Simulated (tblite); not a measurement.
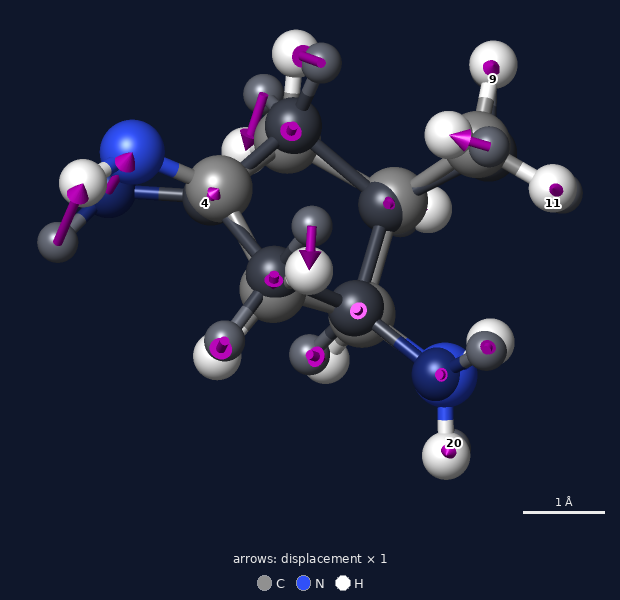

A relaxation of C6H12N2 (charge +1, multiplicity 2). The starting structure is drawn faded, the final one solid; purple arrows show the displacements, at their true length. The two geometries are superimposed by the best rigid fit.

A ball-and-stick model, seen at a tilt.

These are results of GFN2-xTB geometry optimisation, gas phase in tblite, not measurements. 

Q: Which element moves most?

A: Hydrogen: up to 1.19 Å, against 0.86 Å for nitrogen.

Q: Describe the change and its energy.

A: The atom that moves furthest after the best rigid fit is an H atom (1.19 Å). Largest moves by element: H 1.19 Å, N 0.86 Å, C 0.37 Å. Among the contacts that change: C–C 1.487 → 1.555 Å, C–C 1.515 → 1.561 Å, C–N 1.280 → 1.237 Å, C–H 1.123 → 1.094 Å. Among the angles between lasting bonds that change: H–C–H 113.8° → 107.3°, C–N–H 121.6° → 127.8°, C–C–H 107.1° → 113.2°. Over 118 geometry steps the energy falls by 14.1 kcal/mol.

The GFN2-xTB geometry optimisation behind this (20 atoms in its input) took 0.86 s on one thread of Arm Neoverse V1, with a peak memory of 0.18 GiB. The host was shared, so the time is rough.
